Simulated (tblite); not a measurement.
Frequency calculation of PH3O3

System: PH3O3 (phosphonic acid), SMILES O=[PH](O)O.
Method: GFN2-xTB, R-SCC (tblite 0.8.0).

The geometry was optimised with GFN2-xTB.

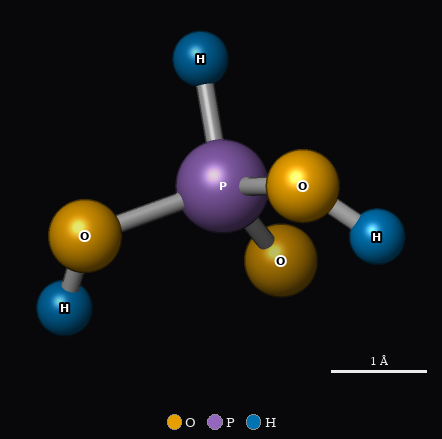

*The input geometry (ball-and-stick view, seen at a tilt).*

Key numbers:

- outcome: converged
- total energy: −16.354853 hartree
- basis functions: 24
- largest force: 0.002 eV/Å
- HOMO: −12.23 eV
- LUMO: −2.26 eV
- zero-point energy: 0.040379 hartree
- dipole moment: 1.08 D
- wavenumbers, lowest and highest: 109 and 3598 cm⁻¹
- hardware: 1 thread of Intel Xeon @ 2.70GHz, 189 GiB of memory available, shared host
- peak memory: 0.067 GiB

Input file (run.py):
```python
"""GFN2-xTB harmonic vibrations"""
import json
import numpy as np
from tblite.interface import Calculator
from tblite.interface import symbols_to_numbers
from ase.data import atomic_masses

symbols = list(map(str, np.loadtxt("molecule.xyz", skiprows=2, usecols=0, dtype=str, ndmin=1)))
numbers = np.array(symbols_to_numbers(symbols))
positions = np.loadtxt("molecule.xyz", skiprows=2, usecols=(1, 2, 3), ndmin=2) / 0.5291772

calc = Calculator("GFN2-xTB", numbers, positions, charge=0, uhf=0)
calc.set("verbosity", 0)
calc.set("accuracy", 0.01)
sp = calc.singlepoint()
h = 0.005  # bohr
n = positions.size
H, D = np.zeros((n, n)), np.zeros((n, 3))
for a in range(n):
    g, d = [], []
    for sign in (1, -1):
        x = positions.ravel().copy()
        x[a] += sign * h
        calc.update(x.reshape(-1, 3))
        y = calc.singlepoint()
        g.append(y.get('gradient').ravel())
        d.append(y.get('dipole'))
    H[a], D[a] = (g[0] - g[1]) / (2 * h), (d[0] - d[1]) / (2 * h)
mass = np.repeat(atomic_masses[numbers], 3)
H = (H + H.T) / 2 / np.sqrt(np.outer(mass, mass))
# project out translations and rotations
com = positions - atomic_masses[numbers] @ positions / atomic_masses[numbers].sum()
T = [np.tile(v, len(numbers)) for v in np.eye(3)] + [np.cross(com, v).ravel() for v in np.eye(3)]
U, sv, _ = np.linalg.svd((np.array(T) * np.sqrt(mass)).T)
Q = U[:, (sv > 1e-3 * sv.max()).sum():]
w, V = np.linalg.eigh(Q.T @ H @ Q)
freq = np.sign(w) * np.sqrt(np.abs(w)) * 5140.487
inten = (((Q @ V).T / np.sqrt(mass)) @ D) ** 2
inten = inten.sum(axis=1) * 974.88
print(f"E = {sp.get('energy'):.8f} Eh, max gradient {np.abs(sp.get('gradient')).max():.2e} Eh/bohr")
print("mode   frequency/cm^-1   IR/(km/mol)")
for i, (v, s) in enumerate(zip(freq, inten), 1):
    print(f"{i:4d} {v:14.2f} {s:14.3f}")
zpe = freq[freq > 0].sum() / 2 / 219474.63
print(f"imaginary modes: {(freq < -10).sum()}, zero-point energy {zpe:.6f} Eh = {zpe * 27.211386:.4f} eV")
out = {k: np.asarray(sp.get(k)).tolist() for k in ("energy", "gradient", "charges", "dipole", "orbital-energies", "orbital-occupations")}
out.update(symbols=symbols, positions=(positions * 0.529177210903).tolist(), frequencies=freq.tolist(), intensities=inten.tolist(), zpe=zpe)
json.dump(out, open("results.json", "w"))
```

File molecule.xyz:
```
7

O     -1.166759    -0.972575     0.290283
P     -0.248277     0.158878     0.174154
O      1.173277    -0.105826     0.843826
O      0.071367     0.565745    -1.332931
H     -0.596391     1.368315     0.723120
H      1.173254    -0.988119     1.215593
H     -0.406472    -0.026428    -1.914056
```

Launched with:
```bash
python run.py
```

Output:
```
E = -16.35485330 Eh, max gradient 2.67e-05 Eh/bohr
mode   frequency/cm^-1   IR/(km/mol)
   1         108.82         52.041
   2         260.03        170.093
   3         342.07         45.035
   4         372.51         93.675
   5         452.83        103.726
   6         798.01         92.870
   7         828.22         18.194
   8         836.09         70.905
   9         863.32        401.222
  10         960.03        152.312
  11         962.44         77.317
  12        1281.25        374.832
  13        2468.82        152.305
  14        3591.34         68.893
  15        3598.37         66.428
imaginary modes: 0, zero-point energy 0.040379 Eh = 1.0988 eV
```

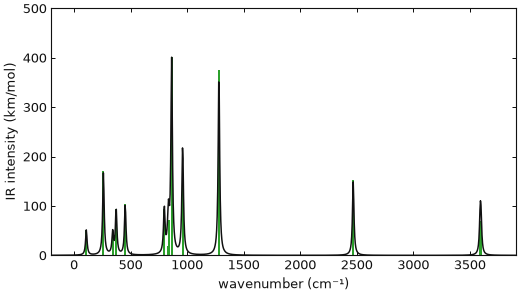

*Harmonic infrared spectrum, unscaled: sticks (degenerate modes added up, dark ones marked on the axis) with a Lorentzian envelope of 16 cm⁻¹ full width, scaled to the tallest stick.*

15 modes from 109 to 3598 cm⁻¹, none imaginary. The strongest line is at 863 cm⁻¹ (401 km/mol). All modes, in cm⁻¹ (km/mol): 109 (52), 260 (170), 342 (45), 373 (94), 453 (104), 798 (93), 828 (18.2), 836 (71), 863 (401), 960 (152), 962 (77), 1281 (375), 2469 (152), 3591 (69), 3598 (66).

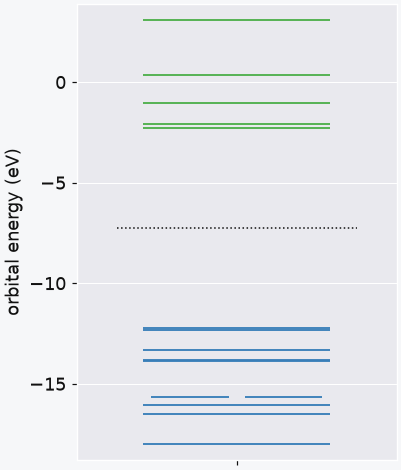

*Orbital energies near the frontier; the dotted line parts filled from empty levels, and levels within 0.02 eV of each other stand side by side.*

Highest filled −12.23 eV, lowest empty −2.26 eV, 9.97 eV apart.

Timing: the tblite run behind this (7 atoms in its input) took 0.45 s of wall time on one thread of Intel Xeon at 2.7 GHz. The machine was shared with other jobs.
